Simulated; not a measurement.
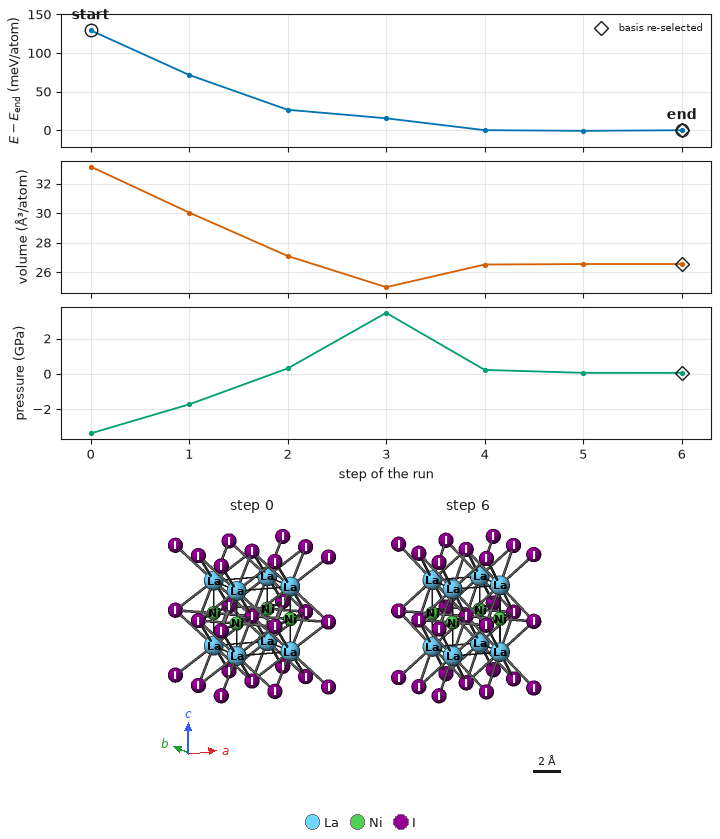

First and last geometry of a relaxation of crystalline LaNiI (a generated structure, set up in P4/mmm) (coarse preliminary run), with the history of the run. The picture is a ball-and-stick view of the cell of the calculation, seen slightly off an axis.

Level of theory: DFT PBE, scalar-relativistic, plane waves, PAW. Set-up: plane-wave cutoff 420 eV; k-point mesh 4 × 4 × 4; occupations gaussian; smearing width 0.1 eV; collinear spin; cell and atoms relaxed; force threshold 0.04 eV/Å; at most 70 steps.

### What do the curves and the structures tell?

It converged. The energy falls by 129 meV per atom in 5 accepted moves (6 points after the start). All forces vanish by symmetry, so only the cell relaxes. The pressure goes from −3.37 to 0.06 GPa. The SCF was repeated once at an unchanged geometry on a basis and grid sized afresh for the cell, which shifted the energy by 0.8 meV per atom at most. The atoms keep their places relative to the cell (all moves are under 0.005 Å). The volume changes by −19.9 %, with a = b 4.442 → 3.922 Å (−11.7 %), c 5.040 → 5.179 Å (+2.7 %). Some distances before and after: I–Ni 3.141 → 2.773 Å, I–La 4.027 → 3.794 Å, La–Ni 2.520 → 2.589 Å. The space group stays P4/mmm (No. 123). The program noted that the starting moments weren't kept. The run may lie on a higher electronic state than the lowest, so the end point isn't shown to be the ground-state structure. The run took 2.1 min on 1 thread of Arm Neoverse V2, on a shared host, peak memory 0.58 GiB.
